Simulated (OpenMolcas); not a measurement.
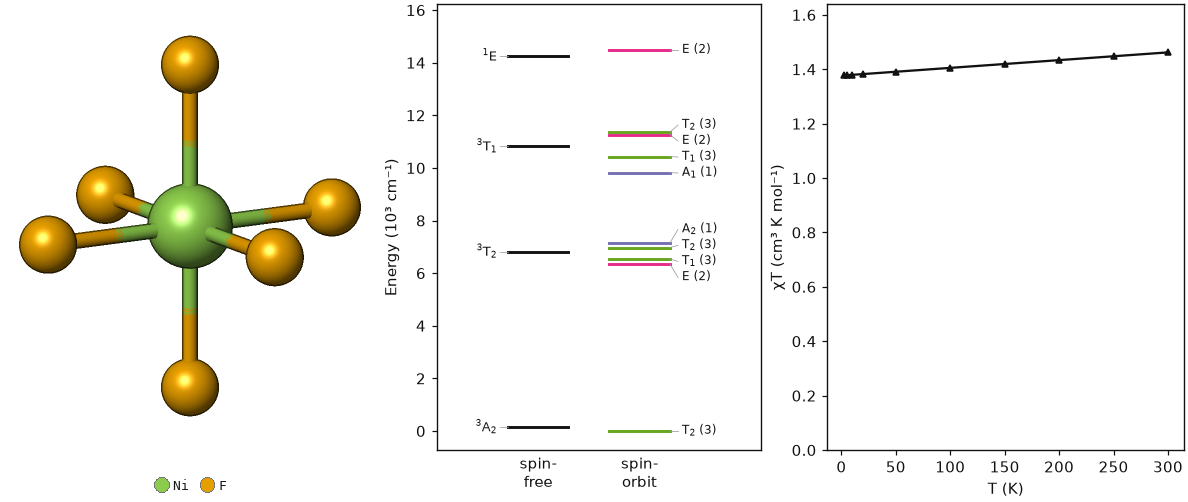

Ni²⁺ (3d⁸) as a dopant in CsCaF₃, a cluster with its 6 nearest F⁻ at 2.092 Å (octahedron) embedded in model potentials and point charges; the geometry was set, not optimised, and its levels and susceptibility. Labels give the representation in O, Td, D4 or D3 as the site allows (double group for half-integer spin) where it could be assigned and, in brackets, the degeneracy; spin-free states, where drawn, share the zero of the spin-orbit levels. Level of the calculation: state-averaged SS-CASPT2, IPEA shift 0.25, imaginary shift 0.1 hartree, closed shells 3s 3p correlated, active space 8 electrons in the shell 3d, basis ANO-RCC-VTZP on the metal and ANO-RCC-VDZP on the ligands, DKH2 scalar Hamiltonian, spin-orbit coupling by RASSI with atomic mean-field integrals (OpenMolcas). Powder susceptibility by Van Vleck's formula.

What does the figure show?

Answer. The ground level is T₂, 3-fold degenerate, 100 % from states of spin multiplicity 3. The next level lies at 6,350 cm⁻¹ (E). The lowest spin-free state is ³A₂, from the free-ion F term; of the same spin there follow at 6,670 cm⁻¹ (³T₂) and 10,700 cm⁻¹ (³T₁) above it. χT is 1.38 cm³ K mol⁻¹ at 2 K and 1.46 at 300 K, an effective moment of 3.42 μB.

Caveat: single d shell for a late 3d ion, CASPT2 field may be too large; the geometry is set by hand, with no relaxation and no charge compensation.

Time and hardware: the OpenMolcas run behind this (15 atoms in its input) took 2.4 min of wall time on one thread of Arm Neoverse V1. Command: `OMP_NUM_THREADS=1 MOLCAS_MEM=2457 MOLCAS_PROJECT=a pymolcas a.inp > a.log`. The host was shared with other jobs, which can slow a run.
